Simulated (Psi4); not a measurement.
# GeBSiH4F: single-point calculation (part 1 of 2)

- system: GeBSiH4F
- method: B3LYP/def2-TZVP, UKS, dispersion D3(BJ) (Psi4 1.11)

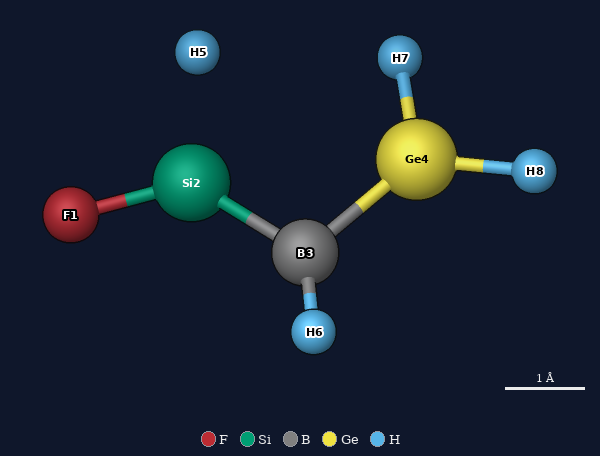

The input geometry (ball-and-stick view, seen at a tilt; atoms are numbered from 1 in the order of the input). Sticks mark near contacts. Bond lengths as drawn: B–Ge 1.92 Å, B–H 1.19 Å, B–Si 1.85 Å, F–Si 1.59 Å and Ge–H 1.54 Å.

Input (input.inp)
```
memory 1600 MB

molecule mol {
  F
  Si 1 1.593257
  B 2 1.853387 1 128.93901
  Ge 3 1.921372 2 100.29026 1 179.67985
  H 2 1.9243 1 105.45955 3 179.97887
  H 3 1.186643 2 133.10954 1 -0.0767
  H 4 1.537306 3 123.68941 6 179.97603
  H 4 1.538365 7 108.4964 5 179.86724
  units angstrom
  symmetry c1
}

set {
  basis     def2-TZVP
  reference uks
  guess_mix true
}

set reference uhf
set stability_analysis follow
set max_attempts 5
energy('scf')
set reference uks
set stability_analysis none
set guess read
set guess_mix false

E, wfn = energy('b3lyp-d3bj2b', return_wfn=True)
```

Run as:
```bash
psi4 input.inp input.out -n 1
```

The program's output
```
Psi4 1.11 release

   => Loading Basis Set <=

    Name: DEF2-TZVP
    Role: ORBITAL
    Keyword: BASIS

         ---------------------------------------------------------
                                   SCF
                              UHF Reference
                        1 Threads,   1525 MiB Core
         ---------------------------------------------------------

  ==> Geometry <==

    Molecular point group: c1
    Full point group: C1

    Geometry (in Angstrom), charge = 0, multiplicity = 1:

       Center              X                  Y                   Z               Mass
    ------------   -----------------  -----------------  -----------------  -----------------
         F           -0.005981673060     0.406325954669    -3.080202271329    18.998403162730
         SI          -0.005981673060     0.406325954669    -1.486945271329    27.976926534650
         B           -0.005981673060    -1.035267028864    -0.322104921067    11.009305360000
         GE           0.004581583738    -0.114105454958     1.364020855603    73.921177761000
         H           -0.005297690445     2.261002498400    -0.974007711479     1.007825032230
         H           -0.007141369691    -2.210500731062    -0.486257319071     1.007825032230
         H            0.006139296595     1.417253503820     1.499102499565     1.007825032230
         H            0.014405400149    -0.728455531297     2.774355691575     1.007825032230

  Running in c1 symmetry.

  Rotational constants: A =      0.63761  B =      0.04228  C =      0.03965 [cm^-1]
  Rotational constants: A =  19115.06342  B =   1267.50517  C =   1188.68719 [MHz]
  Nuclear repulsion =  283.555279742257540

  Charge       = 0
  Multiplicity = 1
  Electrons    = 64
  Nalpha       = 32
  Nbeta        = 32

  ==> Algorithm <==

  SCF Algorithm Type is DF.
  DIIS enabled.
  MOM disabled.
  Fractional occupation disabled.
  Guess Type is SAD.
  Energy threshold   = 1.00e-06
  Density threshold  = 1.00e-06
  Integral threshold = 1.00e-12

  ==> Primary Basis <==

  Basis Set: DEF2-TZVP
    Blend: DEF2-TZVP
    Number of shells: 67
    Number of basis functions: 171
    Number of Cartesian functions: 193
    Spherical Harmonics?: true
    Max angular momentum: 3

   => Loading Basis Set <=

    Name: (DEF2-TZVP AUX)
    Role: JKFIT
    Keyword: DF_BASIS_SCF

  ==> Integral Setup <==

  DFHelper Memory: AOs need 0.135 GiB; user supplied 1.118 GiB.
  SCF_SUBTYPE=INCORE selected. In-core MEM_DF algorithm will be used.
  Using in-core AOs.

  ==> MemDFJK: Density-Fitted J/K Matrices <==

    J tasked:                   Yes
    K tasked:                   Yes
    wK tasked:                   No
    Memory [MiB]:              1144
    Algorithm:                 Core
    Schwarz Cutoff:           1E-12
    Mask sparsity (%):       7.3800
    Fitting Condition:        1E-10

   => Auxiliary Basis Set <=

  Basis Set: (DEF2-TZVP AUX)
    Blend: DEF2-UNIVERSAL-JKFIT
    Number of shells: 172
    Number of basis functions: 618
    Number of Cartesian functions: 788
    Spherical Harmonics?: true
    Max angular momentum: 5

  Minimum eigenvalue in the overlap matrix is 7.1220054561E-04.
  Reciprocal condition number of the overlap matrix is 1.1484366339E-04.
    Using symmetric orthogonalization.

  ==> Pre-Iterations <==

  SCF Guess: Superposition of Atomic Densities via on-the-fly atomic UHF (no occupation information).

   -------------------------
    Irrep   Nso     Nmo
   -------------------------
     A        171     171
   -------------------------
    Total     171     171
   -------------------------

  ==> Iterations <==

                           Total Energy        Delta E     RMS |[F,P]|

   @DF-UHF iter SAD: -2486.16794682648106   -2.48617e+03   0.00000e+00
  Mixing beta HOMO/LUMO orbitals (32,33)
   @DF-UHF iter   1: -2489.20003934856868   -3.03209e+00   1.66457e-02 ADIIS/DIIS
   @DF-UHF iter   2: -2489.26997585263507   -6.99365e-02   1.71667e-02 ADIIS/DIIS
   @DF-UHF iter   3: -2489.90080399315457   -6.30828e-01   1.24884e-02 ADIIS/DIIS
   @DF-UHF iter   4: -2490.71953554637003   -8.18732e-01   6.47202e-04 ADIIS/DIIS
   @DF-UHF iter   5: -2490.73893469511086   -1.93991e-02   2.95455e-04 ADIIS/DIIS
   @DF-UHF iter   6: -2490.74439082861090   -5.45613e-03   1.69226e-04 ADIIS/DIIS
   @DF-UHF iter   7: -2490.74775645750242   -3.36563e-03   8.71083e-05 DIIS
   @DF-UHF iter   8: -2490.74883290938396   -1.07645e-03   4.58128e-05 DIIS
   @DF-UHF iter   9: -2490.74909842804118   -2.65519e-04   2.32611e-05 DIIS
   @DF-UHF iter  10: -2490.74915559046622   -5.71624e-05   9.67312e-06 DIIS
   @DF-UHF iter  11: -2490.74916606980423   -1.04793e-05   4.97656e-06 DIIS
   @DF-UHF iter  12: -2490.74916897045887   -2.90065e-06   2.57644e-06 DIIS
   @DF-UHF iter  13: -2490.74916996734464   -9.96886e-07   1.36511e-06 DIIS
   @DF-UHF iter  14: -2490.74917024574870   -2.78404e-07   8.45131e-07 DIIS
  Energy and wave function converged.

    Negative totally symmetric eigenvalue detected: -0.015074
    Wavefunction unstable!
    Lowest UHF->UHF stability eigenvalues:
       A -0.015074

    Rotating orbitals by 0.5 * pi / 2 radians along unstable eigenvector.
    Running SCF again with the rotated orbitals.
   @DF-UHF iter  15: -2490.55897843994580   -2.49056e+03   1.36015e-03 ADIIS/DIIS
   @DF-UHF iter  16: -2490.70393653336214   -1.44958e-01   7.67853e-04 ADIIS/DIIS
   @DF-UHF iter  17: -2490.73022602968058   -2.62895e-02   3.25405e-04 ADIIS/DIIS
   @DF-UHF iter  18: -2490.74254845246287   -1.23224e-02   1.79847e-04 ADIIS/DIIS
   @DF-UHF iter  19: -2490.74612737916505   -3.57893e-03   1.13681e-04 ADIIS/DIIS
   @DF-UHF iter  20: -2490.74847031745185   -2.34294e-03   7.15568e-05 DIIS
   @DF-UHF iter  21: -2490.74977371774366   -1.30340e-03   3.23835e-05 DIIS
   @DF-UHF iter  22: -2490.75004484185320   -2.71124e-04   1.80424e-05 DIIS
   @DF-UHF iter  23: -2490.75012234841643   -7.75066e-05   1.22683e-05 DIIS
   @DF-UHF iter  24: -2490.75015524320088   -3.28948e-05   9.45591e-06 DIIS
   @DF-UHF iter  25: -2490.75017808215716   -2.28390e-05   6.72158e-06 DIIS
   @DF-UHF iter  26: -2490.75019026319342   -1.21810e-05   4.16620e-06 DIIS
   @DF-UHF iter  27: -2490.75019405170588   -3.78851e-06   2.67592e-06 DIIS
   @DF-UHF iter  28: -2490.75019595596541   -1.90426e-06   1.43689e-06 DIIS
   @DF-UHF iter  29: -2490.75019661465558   -6.58690e-07   6.57987e-07 DIIS
    Wavefunction stable under totally symmetric rotations.
    Lowest totally symmetric eigenvalue: 0.027515
    Lowest UHF->UHF stability eigenvalues:
       A 0.027515

    Stability analysis over.

  ==> Post-Iterations <==

   @Spin Contamination Metric:   2.533422999E-01
   @S^2 Expected:                0.000000000E+00
   @S^2 Observed:                2.533422999E-01
   @S   Expected:                0.000000000E+00
   @S   Observed:                0.000000000E+00

    Orbital Energies [Eh]
    ---------------------

    Alpha Occupied:

       1A   -405.241446     2A    -68.858639     3A    -52.151334
       4A    -46.239302     5A    -46.238073     6A    -46.237277
       7A    -26.312496     8A     -7.596721     9A     -7.193799
      10A     -6.200585    11A     -5.169585    12A     -5.168388
      13A     -5.166997    14A     -4.309915    15A     -4.305364
      16A     -4.303189    17A     -1.645506    18A     -1.643155
      19A     -1.641099    20A     -1.640155    21A     -1.637439
      22A     -1.612580    23A     -0.805503    24A     -0.746783
      25A     -0.690802    26A     -0.689126    27A     -0.642454
      28A     -0.563108    29A     -0.472625    30A     -0.451481
      31A     -0.404875    32A     -0.310143

    Alpha Virtual:

      33A      0.024913    34A      0.082613    35A      0.100288
      36A      0.104616    37A      0.142480    38A      0.157392
      39A      0.164059    40A      0.186440    41A      0.216955
      42A      0.223098    43A      0.246942    44A      0.261144
      45A      0.299198    46A      0.305254    47A      0.324265
      48A      0.327374    49A      0.337353    50A      0.341915
      51A      0.410642    52A      0.428487    53A      0.433485
      54A      0.438216    55A      0.477779    56A      0.482021
      57A      0.498517    58A      0.533604    59A      0.541775
      60A      0.566598    61A      0.594467    62A      0.627811
      63A      0.674021    64A      0.712021    65A      0.726042
      66A      0.734781    67A      0.761383    68A      0.774999
      69A      0.797213    70A      0.821826    71A      0.844297
      72A      0.861478    73A      0.916760    74A      0.947541
      75A      0.991716    76A      1.082679    77A      1.093586
      78A      1.119356    79A      1.128343    80A      1.143004
      81A      1.150571    82A      1.178491    83A      1.189425
      84A      1.207067    85A      1.218691    86A      1.237238
      87A      1.249783    88A      1.259556    89A      1.277301
      90A      1.282966    91A      1.317513    92A      1.339841
      93A      1.367714    94A      1.374323    95A      1.378218
      96A      1.418254    97A      1.459888    98A      1.460861
      99A      1.515876   100A      1.528037   101A      1.581828
     102A      1.608543   103A      1.725516   104A      1.747887
     105A      1.800858   106A      1.879575   107A      1.896420
     108A      1.949407   109A      1.994050   110A      2.040742
     111A      2.073081   112A      2.091525   113A      2.115798
     114A      2.142601   115A      2.212828   116A      2.221068
     117A      2.250436   118A      2.284933   119A      2.332931
     120A      2.375690   121A      2.388359   122A      2.413278
     123A      2.434805   124A      2.480686   125A      2.510301
     126A      2.595764   127A      2.601327   128A      2.686695
     129A      2.694257   130A      2.769708   131A      2.786572
     132A      2.857792   133A      2.881193   134A      2.901509
     135A      2.934420   136A      2.978161   137A      2.986139
     138A      2.988500   139A      3.047379   140A      3.195784
     141A      3.203149   142A      3.283375   143A      3.341386
     144A      3.407035   145A      3.689886   146A      3.729628
     147A      3.909157   148A      4.237635   149A      4.356614
     150A      4.574129   151A      4.893431   152A      5.211954
     153A      6.438287   154A      6.543919   155A      6.765060
     156A      6.960206   157A      7.375405   158A      7.376284
     159A      7.389728   160A      7.392318   161A      7.426074
     162A      7.475689   163A      7.766865   164A      8.904634
     165A      8.917203   166A      9.162862   167A      9.233285
     168A      9.369422   169A     11.597273   170A     15.186567
     171A     58.806181

    Beta Occupied:

       1A   -405.242514     2A    -68.856251     3A    -52.151634
       4A    -46.241307     5A    -46.238214     6A    -46.237353
       7A    -26.311125     8A     -7.595581     9A     -7.195676
      10A     -6.197541    11A     -5.175481    12A     -5.168713
      13A     -5.167185    14A     -4.303997    15A     -4.300974
      16A     -4.300568    17A     -1.646823    18A     -1.644577
      19A     -1.642582    20A     -1.640102    21A     -1.637242
      22A     -1.609045    23A     -0.799631    24A     -0.754538
      25A     -0.689092    26A     -0.679320    27A     -0.641307
      28A     -0.557853    29A     -0.469950    30A     -0.454842
      31A     -0.406108    32A     -0.298652

    Beta Virtual:

      33A      0.017887    34A      0.092089    35A      0.101747
      36A      0.112414    37A      0.139675    38A      0.157644
      39A      0.158927    40A      0.179455    41A      0.218100
      42A      0.229247    43A      0.247080    44A      0.260458
      45A      0.299667    46A      0.304109    47A      0.324914
      48A      0.326886    49A      0.344691    50A      0.353917
      51A      0.409922    52A      0.427419    53A      0.433881
      54A      0.436999    55A      0.474275    56A      0.474642
      57A      0.500135    58A      0.532708    59A      0.539425
      60A      0.565395    61A      0.592533    62A      0.628373
      63A      0.674302    64A      0.712489    65A      0.727056
      66A      0.731281    67A      0.762125    68A      0.777648
      69A      0.797795    70A      0.823533    71A      0.845194
      72A      0.862578    73A      0.919591    74A      0.950386
      75A      0.991898    76A      1.068295    77A      1.088111
      78A      1.118939    79A      1.124999    80A      1.146442
      81A      1.148018    82A      1.179781    83A      1.196640
      84A      1.207649    85A      1.212566    86A      1.239605
      87A      1.254795    88A      1.259159    89A      1.282138
      90A      1.284353    91A      1.315958    92A      1.337604
      93A      1.368508    94A      1.377751    95A      1.384577
      96A      1.419671    97A      1.456317    98A      1.461102
      99A      1.510251   100A      1.526911   101A      1.592766
     102A      1.611321   103A      1.725637   104A      1.749130
     105A      1.802548   106A      1.876531   107A      1.894001
     108A      1.950081   109A      1.993868   110A      2.041978
     111A      2.071525   112A      2.092078   113A      2.117180
     114A      2.143025   115A      2.213640   116A      2.222990
     117A      2.252962   118A      2.285442   119A      2.333291
     120A      2.377290   121A      2.390220   122A      2.412341
     123A      2.434730   124A      2.481353   125A      2.509713
     126A      2.598386   127A      2.601221   128A      2.687430
     129A      2.696164   130A      2.770102   131A      2.786280
     132A      2.859544   133A      2.880261   134A      2.899093
     135A      2.934719   136A      2.976916   137A      2.979978
     138A      2.988308   139A      3.041347   140A      3.192973
     141A      3.202366   142A      3.283322   143A      3.341055
     144A      3.406075   145A      3.689985   146A      3.733480
     147A      3.910073   148A      4.238579   149A      4.345780
     150A      4.575488   151A      4.891834   152A      5.210449
     153A      6.435113   154A      6.552041   155A      6.767087
     156A      6.961444   157A      7.376429   158A      7.377337
     159A      7.390575   160A      7.393142   161A      7.427258
     162A      7.476166   163A      7.767919   164A      8.907116
     165A      8.919660   166A      9.165345   167A      9.234194
     168A      9.370922   169A     11.600849   170A     15.187419
     171A     58.806959

    Final Occupation by Irrep:
              A
    DOCC [    32 ]
    SOCC [     0 ]
    NA   [    32 ]
    NB   [    32 ]

  @DF-UHF Final Energy: -2490.75019661465558

   => Energetics <=

    Nuclear Repulsion Energy =            283.5552797422575395
    One-Electron Energy =               -4036.0646864210557396
    Two-Electron Energy =                1261.7592100641425077
    Total Energy =                      -2490.7501966146555787

  UHF NO Occupations:
  HONO-2 :   30  A 1.9986263
  HONO-1 :   31  A 1.9973591
  HONO-0 :   32  A 1.8699950
  LUNO+0 :   33  A 0.1300050
  LUNO+1 :   34  A 0.0026409
  LUNO+2 :   35  A 0.0013737
  LUNO+3 :   36  A 0.0007305

Computation Completed

Properties will be evaluated at   0.000000,   0.000000,   0.000000 [a0]

Properties computed using the SCF density matrix

 Multipole Moments:

 ------------------------------------------------------------------------------------
     Multipole            Electronic (a.u.)      Nuclear  (a.u.)        Total (a.u.)
 ------------------------------------------------------------------------------------

 L = 1.  Multiply by 2.5417464519 to convert [e a0] to [Debye]
 Dipole X            :          0.0256761           -0.0241328            0.0015433
 Dipole Y            :         -2.1545886            2.3755501            0.2209615
 Dipole Z            :          7.4933205           -6.9687776            0.5245429
 Magnitude           :                                                    0.5691851
```

Time and hardware: the Psi4 run behind this (8 atoms in its input) needed 68 s (wall time) on one thread of AMD EPYC 7R43 (Zen 3). The host was shared, so the time is rough.
